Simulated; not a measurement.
# SiC: response at fixed volumes

The task, for SiC: find the volume at zero pressure and compute its response at set volumes.

Program: an electronic-structure code. Level of theory: DFT LDA, scalar-relativistic, plane waves, PAW. These are calculated values, not measurements.

## Step 1: Starting point

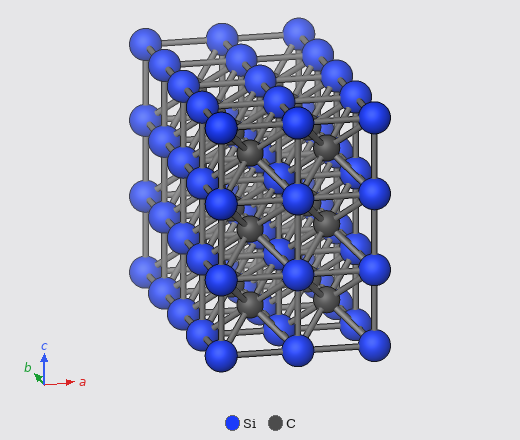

The starting structure, seen slightly off an axis (silicon blue, carbon dark grey). 2×4×3 cells are drawn. Atoms on the faces are drawn again on the opposite ones.

As a file:

```cif
data_structure
_symmetry_space_group_name_H-M 'Pm-3m'
_symmetry_Int_Tables_number 221
_cell_length_a 2.4249
_cell_length_b 2.4249
_cell_length_c 2.4249
_cell_angle_alpha 90.000
_cell_angle_beta 90.000
_cell_angle_gamma 90.000
_cell_volume 14.26
loop_
_atom_site_label
_atom_site_type_symbol
_atom_site_symmetry_multiplicity
_atom_site_Wyckoff_symbol
_atom_site_fract_x
_atom_site_fract_y
_atom_site_fract_z
_atom_site_occupancy
Si1 Si 1 a 0.00000 0.00000 0.00000 1
C1 C 1 b 0.50000 0.50000 0.50000 1
```

The cell was made up by rule, so the compound may not exist in this form.

This is a trial structure, the caesium chloride prototype, and another one may lie lower.

## Step 2: Coarse point 1 of the search for the rest volume

Input file input.yaml:

```yaml
crystal:
  lattice:
    - [2.4248711306, 0.0, 0.0]
    - [0.0, 2.4248711306, 0.0]
    - [0.0, 0.0, 2.4248711306]
  atoms:
    - { symbol: Si, position: [0.0, 0.0, 0.0] }
    - { symbol: C, position: [0.5, 0.5, 0.5] }
basis:
  ecutwfc: 420
kpoints:
  mp_grid: { grid: [8, 8, 8] }
hamiltonian:
  xc: lda
scf:
  occupations: { method: gaussian, width: 0.05 }
output:
  forces: true
  stress: true
  eigenvalues: true
```

Run with:

```
$ dft run input.yaml --threads 1 --pin off --max-ram 1228MiB --backend cpu --events-out ev --progress --plain --runs-dir out
```

The program printed, cut to the lines that bear on the results:

```text
[...]
SCF converged after 7 iterations
Free energy (F): -847.501731 eV
[...]
E sigma→0 (E₀):  -847.500835 eV
Entropy (-TS):   -0.001791 eV (-0.895 meV/atom)
Fermi energy:    17.058190 eV
[...]
--- Forces (eV/Å), atoms counted from 1 ---
  atom   1  Si    -0.00000000    -0.00000000     0.00000000
  atom   2  C      0.00000000     0.00000000    -0.00000000
[...]
--- Stress (GPa, compression-positive) ---
       64.787815       0.000000       0.000000
        0.000000      64.787815       0.000000
        0.000000       0.000000      64.787815
  P = ⅓ Tr σ = 64.7878 GPa (647.878 kbar)
--- Band table (eV; the first three rows and the last of 35) ---
  k-point 0: bands = ["-3.5246", "15.5405", "15.5405", "15.5405", "21.3537", "21.3537", "22.1127", "33.4882"]
[...]
```

It took 1.2 s on 1 thread of an Arm CPU, shared host; peak memory 0.3 GiB.

## Step 3: Seeking zero pressure, try 2

Input file input.yaml:

```yaml
crystal:
  lattice:
    - [2.6121132413, 0.0, 0.0]
    - [0.0, 2.6121132413, 0.0]
    - [0.0, 0.0, 2.6121132413]
  atoms:
    - { symbol: Si, position: [0.0, 0.0, 0.0] }
    - { symbol: C, position: [0.5, 0.5, 0.5] }
basis:
  ecutwfc: 420
kpoints:
  mp_grid: { grid: [6, 6, 6] }
hamiltonian:
  xc: lda
scf:
  occupations: { method: gaussian, width: 0.05 }
output:
  forces: true
  stress: true
  eigenvalues: true
```

Run with:

```
$ dft run input.yaml --threads 1 --pin off --max-ram 1228MiB --backend cpu --events-out ev --progress --plain --runs-dir out
```

The program printed, cut to the lines that bear on the results:

```text
[...]
SCF converged after 6 iterations
Free energy (F): -848.089423 eV
[...]
E sigma→0 (E₀):  -848.088563 eV
Entropy (-TS):   -0.001719 eV (-0.859 meV/atom)
Fermi energy:    12.894588 eV
[...]
--- Forces (eV/Å), atoms counted from 1 ---
  atom   1  Si    -0.00000000    -0.00000000    -0.00000000
  atom   2  C      0.00000000    -0.00000000     0.00000000
[...]
--- Stress (GPa, compression-positive) ---
       -2.147910       0.000000       0.000000
        0.000000      -2.147910       0.000000
        0.000000       0.000000      -2.147910
  P = ⅓ Tr σ = -2.1479 GPa (-21.479 kbar)
--- Band table (eV; the first three rows and the last of 20) ---
  k-point 0: bands = ["-4.7620", "11.8575", "11.8575", "11.8575", "15.0007", "17.9601", "17.9601", "26.0072"]
[...]
```

Wall time 0.93 s (1 thread of an Arm CPU, shared host); peak memory 0.3 GiB.

## Step 4: Coarse point 3 of the search for the rest volume

Changes to input.yaml since step 3:

```diff
@@ -2,5 +2,5 @@
   lattice:
-    - [2.6121132413, 0.0, 0.0]
-    - [0.0, 2.6121132413, 0.0]
-    - [0.0, 0.0, 2.6121132413]
+    - [2.6016827384, 0.0, 0.0]
+    - [0.0, 2.6016827384, 0.0]
+    - [0.0, 0.0, 2.6016827384]
   atoms:
```

Run with:

```
$ dft run input.yaml --threads 1 --pin off --max-ram 1228MiB --backend cpu --events-out ev --progress --plain --runs-dir out
```

The program printed, cut to the lines that bear on the results:

```text
[...]
SCF converged after 7 iterations
Free energy (F): -848.090747 eV
[...]
E sigma→0 (E₀):  -848.089855 eV
Entropy (-TS):   -0.001783 eV (-0.892 meV/atom)
Fermi energy:    13.091083 eV
[...]
--- Forces (eV/Å), atoms counted from 1 ---
  atom   1  Si     0.00000000     0.00000000     0.00000000
  atom   2  C      0.00000000    -0.00000000     0.00000000
[...]
--- Stress (GPa, compression-positive) ---
        0.221036      -0.000000       0.000000
        0.000000       0.221036       0.000000
        0.000000       0.000000       0.221036
  P = ⅓ Tr σ = 0.2210 GPa (2.210 kbar)
--- Band table (eV; the first three rows and the last of 20) ---
  k-point 0: bands = ["-4.7024", "12.0397", "12.0397", "12.0397", "15.3467", "18.1302", "18.1302", "26.3770"]
[...]
```

Run time: 1 s. Hardware: 1 thread of an Arm CPU, shared host; peak memory 0.3 GiB.

Symmetry fixes shape and atoms, so only the volume is sought, on a coarse mesh:

```
try  volume (Å³/atom)  pressure (GPa)
  1             7.129           64.79
  2             8.911           -2.15
  3             8.805            0.22
```

## Step 5: Single point at 0.966 V0

Input file input.yaml:

```yaml
crystal:
  lattice:
    - [2.5719, 0.0, 0.0]
    - [0.0, 2.5719, 0.0]
    - [0.0, 0.0, 2.5719]
  atoms:
    - { symbol: Si, position: [0.0, 0.0, 0.0] }
    - { symbol: C, position: [0.5, 0.5, 0.5] }
basis:
  ecutwfc: 420
kpoints:
  mp_grid: { grid: [16, 16, 16] }
hamiltonian:
  xc: lda
scf:
  occupations: { method: fermi_dirac, width: 0.15 }
output:
  forces: true
  stress: true
  eigenvalues: true
```

Run with:

```
$ dft run input.yaml --threads 1 --pin off --max-ram 1228MiB --backend cpu --events-out ev --progress --plain --runs-dir out
```

The program printed, cut to the lines that bear on the results:

```text
Warning: RAYON_NUM_THREADS=1 ignored (pool sized by the plan → 1); use --threads N
[...]
Pseudopotentials: kind: paw
Pseudopotential: Si, paw, valence charge 4, recommended cutoff 420 eV (normal), Si.paw
Pseudopotential: C, paw, valence charge 4, recommended cutoff 420 eV (normal), C.paw
Functional definition: SPW92
[...]
Crystal: 2 atoms, lattice volume = 17.012 Å³
Basis set: ecut = 420 eV, 341 PW (Γ)
Bands: 8, of which v1, the nominal top of the filled ones, is band 4 counted from 1 (3 counted from 0)
Symmetry: 48 space group operations
Space group: Pm-3m (ITA 221), of the structure as read, at distance tolerance 2.6e-5 Å
k-points: 165 of 4096
[...]
SCF iter   1: F=—  HF=-848.092310 eV  |F-HF|=—  |Δ(HF+E_count)|=         —  Δρ=2.05e-2  dr2=9.78e-2  ethr=1.77e-3  ⟨swp⟩=5.3  Hψ=22073  notcnv=0  defer=15
[...]
SCF iter   6: F=-848.063484 eV  HF=-848.063484 eV  |F-HF|=6.82e-13  |Δ(HF+E_count)|=  5.76e-10  Δρ=5.48e-7  dr2=1.54e-11  ethr=6.43e-11  ⟨swp⟩=5.6  Hψ=8033  notcnv=0
[...]
SCF converged after 6 iterations
Free energy (F): -848.063484 eV
[...]
E sigma→0 (E₀):  -848.033235 eV
Entropy (-TS):   -0.060498 eV (-30.249 meV/atom)
Fermi energy:    13.816335 eV
[...]
--- Forces (eV/Å), atoms counted from 1 ---
  atom   1  Si     0.00000000     0.00000000    -0.00000000
  atom   2  C      0.00000000    -0.00000000     0.00000000
[...]
--- Stress (GPa, compression-positive) ---
        7.888041       0.000000       0.000000
        0.000000       7.888041       0.000000
        0.000000       0.000000       7.888041
  P = ⅓ Tr σ = 7.8880 GPa (78.880 kbar)
--- Band table (eV; the first three rows and the last of 165) ---
  k-point 0: bands = ["-4.5232", "12.5820", "12.5820", "12.5820", "16.3726", "18.6252", "18.6252", "27.4584", "27.4584", "27.4584", "34.4786", "34.4786"]
[...]
```

Run time: 5 s. Hardware: 1 thread of an Arm CPU, shared host; peak memory 0.35 GiB.

## Step 6: Phonons at Γ at 0.966 V0

Changes to input.yaml since step 5:

```diff
@@ -17,4 +17,5 @@
 output:
-  forces: true
-  stress: true
   eigenvalues: true
+phonons:
+  method: dfpt
+  eigenvectors: true
```

Run with:

```
$ dft run input.yaml --threads 1 --pin off --max-ram 1228MiB --backend cpu --events-out ev --progress --plain --runs-dir out
```

The program printed, cut to the lines that bear on the results:

```text
Warning: RAYON_NUM_THREADS=1 ignored (pool sized by the plan → 1); use --threads N
[...]
Pseudopotentials: kind: paw
Pseudopotential: Si, paw, valence charge 4, recommended cutoff 420 eV (normal), Si.paw
Pseudopotential: C, paw, valence charge 4, recommended cutoff 420 eV (normal), C.paw
Functional definition: SPW92
[...]
Crystal: 2 atoms, lattice volume = 17.012 Å³
Basis set: ecut = 420 eV, 341 PW (Γ), exchange–correlation on 36×36×36 points (8 copies of the dense FFT grid, shifted against one another)
Bands: 8, of which v1, the nominal top of the filled ones, is band 4 counted from 1 (3 counted from 0)
Symmetry: 48 space group operations
k-points: 405 of 4096 (irreducible under 8 space group operations, time reversal used)
[...]
SCF iter   1: F=—  HF=-848.092308 eV  |F-HF|=—  |Δ(HF+E_count)|=         —  Δρ=2.05e-2  dr2=9.78e-2  ethr=1.77e-3  ⟨swp⟩=5.2  Hψ=54072  notcnv=0  defer=38
[...]
SCF converged after 7 iterations
Free energy (F): -848.063485 eV
[...]
E sigma→0 (E₀):  -848.033236 eV
Entropy (-TS):   -0.060498 eV (-30.249 meV/atom)
Fermi energy:    13.816334 eV
[...]
--- Band table (eV; the first three rows and the last of 405) ---
  k-point 0: bands = ["-4.5232", "12.5820", "12.5820", "12.5820", "16.3725", "18.6252", "18.6252", "27.4584", "27.4584", "27.4584", "34.4786", "34.4786"]
[...]
--- Phonons (Γ-DFPT): 2 representative perturbations + reference, on 405 of 4096 k-points (Σ response iterations 5) ---
  k mesh reduced under 8 symmetry operations, with k and −k counted as one. Each operation leaves every solved perturbation unchanged. A smaller set is not used because it would not reduce the number of displacements times k-points to solve
  ASR residual: 1.384e-4 → 0.000e0 eV/Å²; symmetrization residual: 7.558e-8 eV/Å²
  ASR residual per site (eV/Å²): 3.78e-7 1.38e-4
  Γ frequencies (cm⁻¹): -334.41 -334.41 -334.41 0.00 0.00 0.00
  non-analytic LO–TO correction: not included (Born effective charges unavailable; polar crystals: no LO–TO splitting at Γ)
```

Wall time 32 s (1 thread of an Arm CPU, shared host); peak memory 0.53 GiB.

The optical modes at Γ, the three translations left out (i: imaginary):

```csv
cm⁻¹,meV,modes
334i,41.5i,3
```

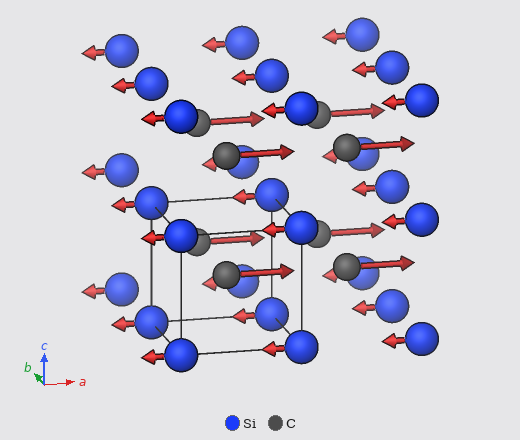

Displacements in the most unstable mode (334i cm⁻¹), as red arrows in proportion to each atom's move. It is one member of a degenerate level, so its direction within the level is arbitrary.

## Step 7: Single point at 1.020 V0

Input file input.yaml:

```yaml
crystal:
  lattice:
    - [2.6189, 0.0, 0.0]
    - [0.0, 2.6189, 0.0]
    - [0.0, 0.0, 2.6189]
  atoms:
    - { symbol: Si, position: [0.0, 0.0, 0.0] }
    - { symbol: C, position: [0.5, 0.5, 0.5] }
basis:
  ecutwfc: 420
kpoints:
  mp_grid: { grid: [16, 16, 16] }
hamiltonian:
  xc: lda
scf:
  occupations: { method: fermi_dirac, width: 0.15 }
output:
  forces: true
  stress: true
  eigenvalues: true
```

Run with:

```
$ dft run input.yaml --threads 1 --pin off --max-ram 1228MiB --backend cpu --events-out ev --progress --plain --runs-dir out
```

The program printed, cut to the lines that bear on the results:

```text
Warning: RAYON_NUM_THREADS=1 ignored (pool sized by the plan → 1); use --threads N
[...]
Pseudopotentials: kind: paw
Pseudopotential: Si, paw, valence charge 4, recommended cutoff 420 eV (normal), Si.paw
Pseudopotential: C, paw, valence charge 4, recommended cutoff 420 eV (normal), C.paw
Functional definition: SPW92
[...]
Crystal: 2 atoms, lattice volume = 17.962 Å³
Basis set: ecut = 420 eV, 365 PW (Γ)
Bands: 8, of which v1, the nominal top of the filled ones, is band 4 counted from 1 (3 counted from 0)
Symmetry: 48 space group operations
Space group: Pm-3m (ITA 221), of the structure as read, at distance tolerance 2.6e-5 Å
k-points: 165 of 4096
[...]
SCF iter   1: F=—  HF=-848.102313 eV  |F-HF|=—  |Δ(HF+E_count)|=         —  Δρ=1.87e-2  dr2=8.85e-2  ethr=1.77e-3  ⟨swp⟩=5.3  Hψ=22243  notcnv=0  defer=12
[...]
SCF iter   6: F=-848.076684 eV  HF=-848.076684 eV  |F-HF|=3.41e-12  |Δ(HF+E_count)|=  9.28e-10  Δρ=5.26e-7  dr2=1.80e-11  ethr=9.51e-11  ⟨swp⟩=5.5  Hψ=8013  notcnv=0
[...]
SCF converged after 6 iterations
Free energy (F): -848.076684 eV
[...]
E sigma→0 (E₀):  -848.045559 eV
Entropy (-TS):   -0.062250 eV (-31.125 meV/atom)
Fermi energy:    12.909551 eV
[...]
--- Forces (eV/Å), atoms counted from 1 ---
  atom   1  Si     0.00000000    -0.00000000     0.00000000
  atom   2  C      0.00000000    -0.00000000    -0.00000000
[...]
--- Stress (GPa, compression-positive) ---
       -2.889898       0.000000       0.000000
        0.000000      -2.889898       0.000000
       -0.000000       0.000000      -2.889898
  P = ⅓ Tr σ = -2.8899 GPa (-28.899 kbar)
--- Band table (eV; the first three rows and the last of 165) ---
  k-point 0: bands = ["-4.7954", "11.7527", "11.7527", "11.7527", "14.7893", "17.8485", "17.8485", "25.7785", "25.7785", "25.7785", "33.0622", "33.0622"]
[...]
```

Run time: 4.9 s. Hardware: 1 thread of an Arm CPU, shared host; peak memory 0.36 GiB.

## Step 8: Phonons at Γ at 1.020 V0

Changes to input.yaml since step 7:

```diff
@@ -17,4 +17,5 @@
 output:
-  forces: true
-  stress: true
   eigenvalues: true
+phonons:
+  method: dfpt
+  eigenvectors: true
```

Run with:

```
$ dft run input.yaml --threads 1 --pin off --max-ram 1228MiB --backend cpu --events-out ev --progress --plain --runs-dir out
```

The program printed, cut to the lines that bear on the results:

```text
Warning: RAYON_NUM_THREADS=1 ignored (pool sized by the plan → 1); use --threads N
[...]
Pseudopotentials: kind: paw
Pseudopotential: Si, paw, valence charge 4, recommended cutoff 420 eV (normal), Si.paw
Pseudopotential: C, paw, valence charge 4, recommended cutoff 420 eV (normal), C.paw
Functional definition: SPW92
[...]
Crystal: 2 atoms, lattice volume = 17.962 Å³
Basis set: ecut = 420 eV, 365 PW (Γ), exchange–correlation on 36×36×36 points (8 copies of the dense FFT grid, shifted against one another)
Bands: 8, of which v1, the nominal top of the filled ones, is band 4 counted from 1 (3 counted from 0)
Symmetry: 48 space group operations
k-points: 405 of 4096 (irreducible under 8 space group operations, time reversal used)
[...]
SCF iter   1: F=—  HF=-848.102306 eV  |F-HF|=—  |Δ(HF+E_count)|=         —  Δρ=1.87e-2  dr2=8.86e-2  ethr=1.77e-3  ⟨swp⟩=5.3  Hψ=54384  notcnv=0  defer=29
[...]
SCF converged after 7 iterations
Free energy (F): -848.076684 eV
[...]
E sigma→0 (E₀):  -848.045559 eV
Entropy (-TS):   -0.062250 eV (-31.125 meV/atom)
Fermi energy:    12.909550 eV
[...]
--- Band table (eV; the first three rows and the last of 405) ---
  k-point 0: bands = ["-4.7954", "11.7527", "11.7527", "11.7527", "14.7893", "17.8485", "17.8485", "25.7785", "25.7785", "25.7785", "33.0622", "33.0622"]
[...]
--- Phonons (Γ-DFPT): 2 representative perturbations + reference, on 405 of 4096 k-points (Σ response iterations 5) ---
  k mesh reduced under 8 symmetry operations, with k and −k counted as one. Each operation leaves every solved perturbation unchanged. A smaller set is not used because it would not reduce the number of displacements times k-points to solve
  ASR residual: 1.567e-4 → 0.000e0 eV/Å²; symmetrization residual: 8.621e-8 eV/Å²
  ASR residual per site (eV/Å²): 8.91e-6 1.57e-4
  Γ frequencies (cm⁻¹): -356.10 -356.10 -356.10 0.00 0.00 0.00
  non-analytic LO–TO correction: not included (Born effective charges unavailable; polar crystals: no LO–TO splitting at Γ)
```

It took 32 s on 1 thread of an Arm CPU, shared host; peak memory 0.54 GiB.

Optical levels at the zone centre, without the three acoustic modes (i: imaginary):

```csv
cm⁻¹,meV,modes
356i,44.2i,3
```

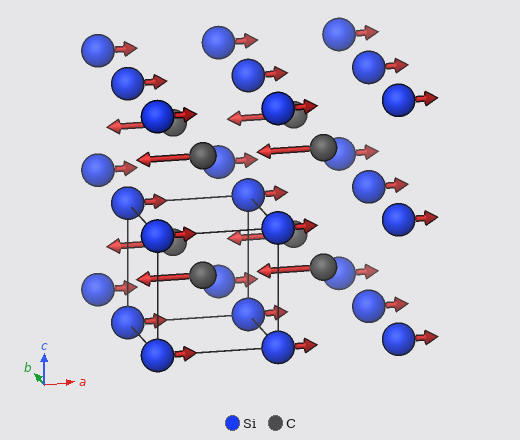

Displacements in the most unstable mode (356i cm⁻¹), as red arrows in proportion to each atom's move. It is one member of a degenerate level, so its direction within the level is arbitrary.

## Step 9: Volume by volume

Pressures: 7.9, -2.9 GPa. Modes by rank, without the LO field; the k mesh follows the cell.

|  | 0.966 V0 | 1.020 V0 |
| --- | --- | --- |
| volume (Å³/atom) | 8.51 | 8.98 |
| gap on the mesh (eV) | 0.00 | 0.00 |
| mode 1 (cm⁻¹) | 334i | 356i |

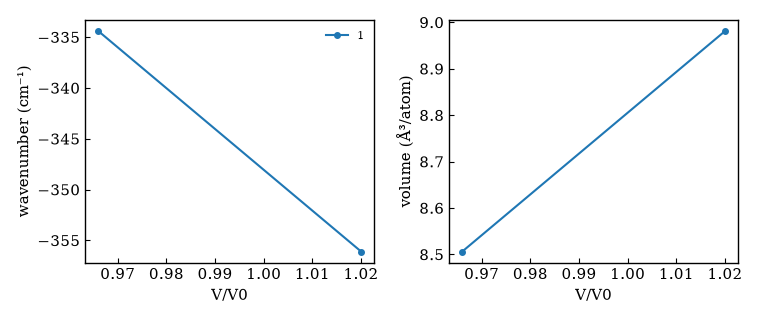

Optical modes at Γ by rank (imaginary ones below zero) and volume.

## Step 10: Outcome

| quantity | value |
| --- | --- |
| reference volume V0, last point of the coarse search | 8.81 Å³/atom at 0.2 GPa |
| pressure, gap at 0.966 V0 | 7.9 GPa, none (metal) |
| optical modes at Γ at 0.966 V0 | 334i cm⁻¹ |
| pressure, gap at 1.020 V0 | -2.9 GPa, none (metal) |
| optical modes at Γ at 1.020 V0 | 356i cm⁻¹ |

What this shows: The structure is unstable at the zone centre at 0.966 V0: 3 of 3 optical modes are imaginary (lowest 334i cm⁻¹). The structure is unstable at the zone centre at 1.020 V0: 3 of 3 optical modes are imaginary (lowest 356i cm⁻¹). From the smallest to the largest volume the highest mode goes from 334i to 356i cm⁻¹ and the lowest from 334i to 356i cm⁻¹. In a metal such response values depend on mesh and smearing, which were not converged here.
